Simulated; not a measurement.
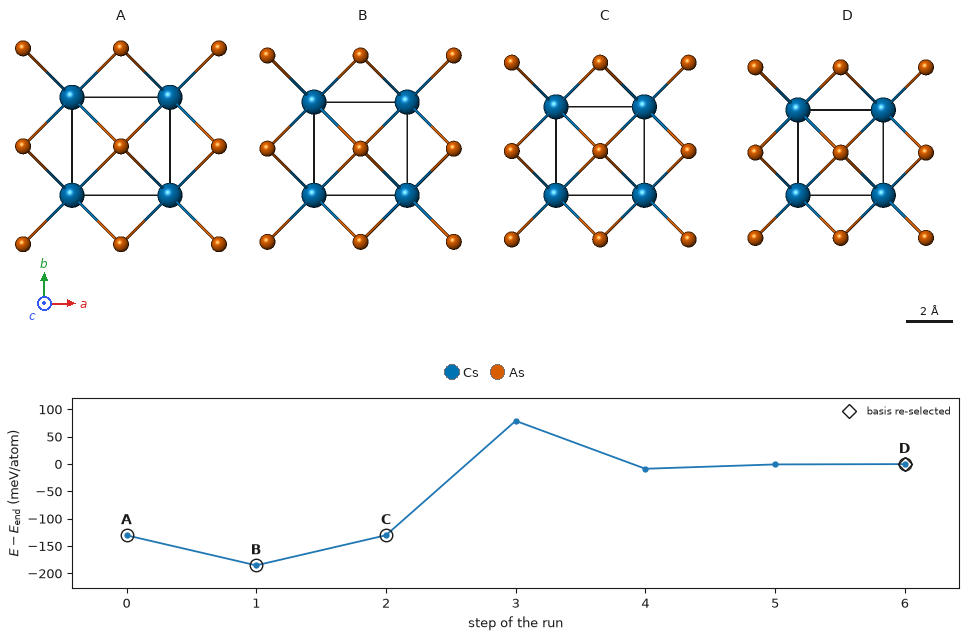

Frames of a relaxation of a crystal of CsAs (a generated structure, set up in Pm-3m), marked on the history of the run. A ball-and-stick model of the cell of the calculation, seen along the c axis.

The run lets cell and atoms move.

Theory: Kohn-Sham DFT of a periodic cell, LDA, built-in PAW.

The input:
```yaml
crystal:
  lattice:
    - [4.29494, 0.0, 0.0]
    - [0.0, 4.29494, 0.0]
    - [0.0, 0.0, 4.29494]
  atoms:
    - { symbol: Cs, position: [0.0, 0.0, 0.0] }
    - { symbol: As, position: [0.5, 0.5, 0.5] }
hamiltonian:
  xc: lda
  pseudopotentials: { kind: paw }
kpoints:
  mp_grid: { grid: [6, 6, 6] }
scf:
  occupations: { method: fermi_dirac, width: 0.05 }
output:
  forces: true
  stress: true
  eigenvalues: true
relax:
  f_tol: 0.01
  max_steps: 40
  cell: { stress_tol: 0.05, p_target: 10.0 }
```

Run as
```bash
dft run input.yaml --threads 2 --pin off --max-ram 5632MiB --backend cpu --events-out ev --progress --plain --runs-dir out
```

Q: Describe the path.

A: No atom moves by more than 0.005 Å relative to the cell. Cell: a = b = c 4.295 → 3.741 Å (−12.9 %). Volume −33.9 %. Among the contacts that change: As–Cs 3.720 → 3.240 Å. The space group stays Pm-3m (No. 221). After 5 accepted moves (6 points after the start) the energy has risen by 130 meV per atom. With the target pressure of 10 GPa, the enthalpy E + pV changes by −709 meV per atom. All forces vanish by symmetry, so only the cell relaxes. The pressure goes from −2.51 to 9.98 GPa. The SCF was repeated once at an unchanged geometry on a basis and grid sized afresh for the cell, which shifted the energy by 0.6 meV per atom at most. The run took 5.1 s on 2 threads of Arm Neoverse V2, with other jobs on the host, peak memory 0.34 GiB. Energy changes below include the shifts from bases selected anew. From step 0 to 1: volume −13.9 %, energy −55.0 meV per atom. From step 1 to 2: volume −14.6 %, energy +55.0 meV per atom. From step 2 to 6: volume −10.1 %, energy +130 meV per atom.

```csv
step,"E − E(0), meV/atom","pressure, GPa","volume, Å³/atom",note
0,0.00,-2.51,39.613,
1,-54.99,-0.31,34.098,
2,0.05,4.55,29.119,
3,209.23,12.82,25.048,
4,121.64,9.69,26.301,
5,129.59,9.99,26.172,
6,130.15,9.98,26.172,"same geometry, new basis"
```
